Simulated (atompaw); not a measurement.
**Pseudopotential generation for Cl**

System: chlorine (Cl, Z = 17), core [Ne], reference valence 3s2 3p5, valence charge 7.
Method: PAW (atompaw) potential, PBEsol, scalar-relativistic, made with atompaw 4.2.0.5.

## The input
```
Cl 17
GGA-PBESOL scalarrelativistic loggrid 1500 logderivrange -4 5 226
3 3 0 0 0 0
3 1 5
0 0 0
c
c
v
c
v
2
1.60 1.55 1.40 1.10
y
-0.45
n
y
-0.25
n
y
0.25
y
1.2
n
custom rrkj gramschmidtortho besselshape
3 1 ultrasoft
1.60
0.92
1.60
1.60
1.50
1.60
```

The lines that ask for output files, and the closing END, are left off the end of the input.

Hardware: 1 CPU thread, shared host.

Run as:
```bash
atompaw < Cl.input > Cl.log
```

## The program's output
```
 Completed calculations for Cl (AE)

 Exchange-correlation type: GGA, Perdew-Burke-Ernzerhof modified (PBEsol)

 Radial integration grid is logarithmic
 r0 =   4.7245608E-04 h =   8.0317534E-03   n =      1500 rmax =   8.0000000E+01

 Scalar relativistic calculation

 AEatom converged in  29 iterations
   nz     =  17.00
   delta  =       1.255897995028E-17

 All Electron Orbital energies:
  n  l      occupancy      energy
  1  0      2.0000000E+00 -2.0188776E+02
  2  0      2.0000000E+00 -1.8535699E+01
  3  0      2.0000000E+00 -1.5154236E+00
  2  1      6.0000000E+00 -1.4069107E+01
  3  1      5.0000000E+00 -6.2926537E-01

 Total energy
   Total                    :     -921.48166653106068

 ---
 Completed calculations for Cl (SC)

 Exchange-correlation type: GGA, Perdew-Burke-Ernzerhof modified (PBEsol)

 Radial integration grid is logarithmic
 r0 =   4.7245608E-04 h =   8.0317534E-03   n =      1500 rmax =   8.0000000E+01

 Scalar relativistic calculation

 SCatom converged in   1 iterations
   nz     =  17.00
   delta  =       1.560690612449E-17

 Valence Electron Orbital energies:
  n  l      occupancy      energy
   3  0      2.0000000E+00 -1.5154236E+00
   3  1      5.0000000E+00 -6.2926537E-01

 Total energy
   Total                    :     -921.48166653037481
   Valence                  :      -77.77498374840266

 PAW parameters:
       lmax =            2
         rc =    1.6004318287361394
        irc =         1013
   rc_shape =    1.5498169608639323
    rc_vloc =    1.4073731453271225
    rc_core =    1.1059236616428076
   Vloc: Non norm-conserving form with l= 3;e=   1.0000E+00
   Projector type: RRKJ pseudization + Gram-Schmidt ortho.
   Bessel compensation charge shape zeroed at   1.5498E+00

 Number of basis functions     6
 No.   n  nodes  l      Energy         Cp coeff         Occ
  1    3    2    0   -0.1515424E+01  0.1000000E+01  0.2000000E+01
  2  999    3    0   -0.4500000E+00  0.1001456E+01  0.0000000E+00
  3    3    1    1   -0.6292654E+00  0.1000000E+01  0.5000000E+01
  4  999    2    1   -0.2500000E+00  0.8507991E-03  0.0000000E+00
  5  999    0    2    0.2500000E+00  0.1000000E+01  0.0000000E+00
  6  999    1    2    0.1200000E+01 -0.2103362E-01  0.0000000E+00

 Eigenvalues of overlap operator (in the basis of projectors):
    1       -4.50181855E-01
    2        6.38259776E-01
    3        1.03627115E+00
    4        2.50365180E+00
    5        3.59061432E+00
    6        5.97321831E+02

The overlap operator has at least one negative eigenvalue!
It might be not positive definite...
Program is stopping.
This probably means that your projectors are too similar
or that your PAW basis is incomplete.
Advice: try to change your input parameters (f.i. : reference energies).
```

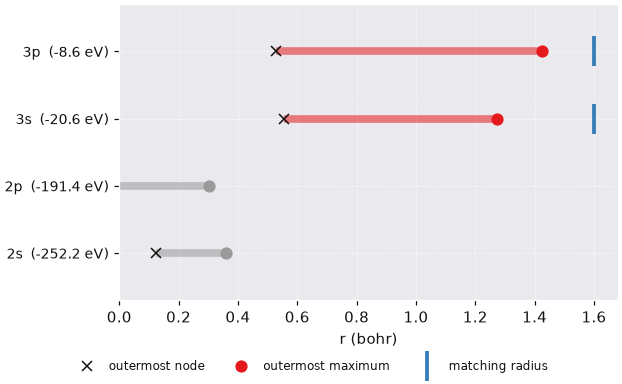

Outer shells of the all-electron reference atom: each bar runs from the outermost node (or the nucleus) to the outermost maximum of u(r); the tick is the radius chosen for the pseudo-wave. Shells without a tick have no pseudo-wave of their own. Levels, nodes and maxima are from ld1.x, scalar-relativistic.

- Radii against the shells: 3s: 1.60 bohr, outside the maximum; 3p: 1.60 bohr, outside the maximum.

## Outcome

| quantity | value |
| --- | --- |
| outcome | ended with an error |
| wall time | 2.6 s |

## What went wrong

The generator stopped with the message “atompaw: The overlap operator has at least one negative eigenvalue!”. In words: the overlap operator built from these waves and projectors is not positive definite.
